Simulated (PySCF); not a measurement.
## C2H6B: property calculation

- system: C2H6B, multiplicity 2
- method: BLYP/cc-pVDZ, UKS (PySCF 2.14.0)

The geometry comes from this level: PBE0-D4/def2-TZVP.

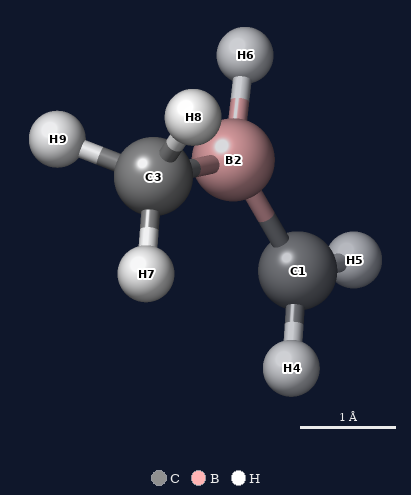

Fig. 1: The structure (ball-and-stick view, seen at a tilt; atoms are numbered from 1 in the order of the input). Bond lengths as drawn: B–C 1.53 to 1.56 Å, B–H 1.20 Å and C–H 1.09 to 1.10 Å.

The input (input.py)
```python
# [CH2]BC
from pyscf import gto, dft

mol = gto.Mole()
mol.atom = '''
C     -0.840100     0.743300    -1.023500
B      0.191800     0.540800     0.089100
C      0.525000    -0.860100     0.691800
H     -1.406600    -0.078400    -1.457800
H     -1.074500     1.714900    -1.450600
H      0.769100     1.506600     0.513000
H     -0.036500    -1.695300     0.267500
H      1.596100    -1.069200     0.576400
H      0.364200    -0.849200     1.777100
'''
mol.basis = 'cc-pvdz'
mol.max_memory = 1860
mol.charge = 0
mol.verbose = 3
mol.spin = 1
mol.build()

mf = dft.UKS(mol, xc='blyp')
mf.grids.level = 8
mf.conv_tol = 1e-10
mf.kernel()
if not mf.converged:
    mf = mf.newton().run(mf.mo_coeff, mf.mo_occ)

etot = mf.e_tot
print('Final energy', etot)
dip = mf.dip_moment()
pop, q = mf.mulliken_pop()
quad = mf.quad_moment()
```

Run as:
```bash
OMP_NUM_THREADS=1 python input.py
```

Log
```
WARN: HOMO -0.254652898634593 >= LUMO -0.254652898634593

converged SCF energy = -104.537421523362  <S^2> = 0.75200087  2S+1 = 2.0019999
Final energy -104.53742152336183
Dipole moment(X, Y, Z, Debye): -0.56053, -0.35688, -0.52260
 ** Mulliken pop       alpha | beta **
pop of  0 C 1s        1.00807 | 1.00754
pop of  0 C 2s        0.35758 | 0.33709
pop of  0 C 3s        0.24480 | 0.22959
pop of  0 C 2px       0.42448 | 0.19188
pop of  0 C 2py       0.37569 | 0.35258
pop of  0 C 2pz       0.42403 | 0.20872
pop of  0 C 3px       0.23332 | 0.05611
pop of  0 C 3py       0.08126 | 0.05618
pop of  0 C 3pz       0.22668 | 0.06235
pop of  0 C 3dxy      0.00351 | 0.00334
pop of  0 C 3dyz      0.00403 | 0.00389
pop of  0 C 3dz^2     0.00095 | 0.00056
pop of  0 C 3dxz     -0.00024 | 0.00164
pop of  0 C 3dx2-y2    0.00152 | 0.00156
pop of  1 B 1s        1.00823 | 1.00811
pop of  1 B 2s        0.29867 | 0.29699
pop of  1 B 3s        0.16074 | 0.16198
pop of  1 B 2px       0.23961 | 0.18790
pop of  1 B 2py       0.35280 | 0.34826
pop of  1 B 2pz       0.24893 | 0.20281
pop of  1 B 3px       0.09179 | 0.05924
pop of  1 B 3py       0.12084 | 0.12007
pop of  1 B 3pz       0.08454 | 0.05540
pop of  1 B 3dxy      0.01297 | 0.01233
pop of  1 B 3dyz      0.01350 | 0.01359
pop of  1 B 3dz^2     0.01315 | 0.00504
pop of  1 B 3dxz      0.00720 | 0.00769
pop of  1 B 3dx2-y2    0.01188 | 0.00936
pop of  2 C 1s        1.00840 | 1.00839
pop of  2 C 2s        0.32995 | 0.33040
pop of  2 C 3s        0.17365 | 0.17494
pop of  2 C 2px       0.34918 | 0.34727
pop of  2 C 2py       0.37462 | 0.37610
pop of  2 C 2pz       0.35288 | 0.35143
pop of  2 C 3px       0.11584 | 0.11836
pop of  2 C 3py       0.13078 | 0.13210
pop of  2 C 3pz       0.12013 | 0.12292
pop of  2 C 3dxy      0.00290 | 0.00246
pop of  2 C 3dyz      0.00186 | 0.00167
pop of  2 C 3dz^2     0.00469 | 0.00365
pop of  2 C 3dxz      0.00043 | 0.00040
pop of  2 C 3dx2-y2    0.00385 | 0.00370
pop of  3 H 1s        0.36766 | 0.38604
pop of  3 H 2s        0.09572 | 0.11173
pop of  3 H 2px       0.00576 | 0.00345
pop of  3 H 2py       0.00672 | 0.00657
pop of  3 H 2pz       0.00509 | 0.00305
pop of  4 H 1s        0.36713 | 0.38565
pop of  4 H 2s        0.09509 | 0.11107
pop of  4 H 2px       0.00443 | 0.00223
pop of  4 H 2py       0.00804 | 0.00774
pop of  4 H 2pz       0.00503 | 0.00296
pop of  5 H 1s        0.37873 | 0.38221
pop of  5 H 2s        0.13297 | 0.13786
pop of  5 H 2px       0.00184 | 0.00152
pop of  5 H 2py       0.00387 | 0.00389
pop of  5 H 2pz       0.00134 | 0.00106
pop of  6 H 1s        0.37687 | 0.37714
pop of  6 H 2s        0.11265 | 0.11278
pop of  6 H 2px       0.00468 | 0.00468
pop of  6 H 2py       0.00664 | 0.00666
pop of  6 H 2pz       0.00418 | 0.00418
pop of  7 H 1s        0.37471 | 0.36450
pop of  7 H 2s        0.10731 | 0.10552
pop of  7 H 2px       0.00795 | 0.00795
pop of  7 H 2py       0.00411 | 0.00410
pop of  7 H 2pz       0.00381 | 0.00379
pop of  8 H 1s        0.37476 | 0.36469
pop of  8 H 2s        0.10738 | 0.10556
pop of  8 H 2px       0.00378 | 0.00376
pop of  8 H 2py       0.00394 | 0.00393
pop of  8 H 2pz       0.00813 | 0.00815
In total            12.00000 | 11.00000
 ** Mulliken atomic charges   ( Nelec_alpha | Nelec_beta ) **
charge of  0C =      0.10129  (     3.38566      2.51305 )
charge of  1B =     -0.15362  (     2.66485      2.48877 )
charge of  2C =      0.05709  (     2.96914      2.97377 )
charge of  3H =      0.00822  (     0.48095      0.51083 )
charge of  4H =      0.01063  (     0.47972      0.50965 )
charge of  5H =     -0.04529  (     0.51875      0.52653 )
charge of  6H =     -0.01048  (     0.50503      0.50545 )
charge of  7H =      0.01625  (     0.49788      0.48586 )
charge of  8H =      0.01591  (     0.49800      0.48608 )
Traceless quadrupole moment (Debye*A):
```

Summary

```tsv
quantity	value
outcome	converged
total energy	−104.537422 hartree
basis functions	72
⟨S²⟩	0.752
dipole moment	0.85 D
hardware	1 thread of Arm Neoverse V2, 24 GiB of memory available, shared host
wall time	50 s
peak memory	0.39 GiB
```
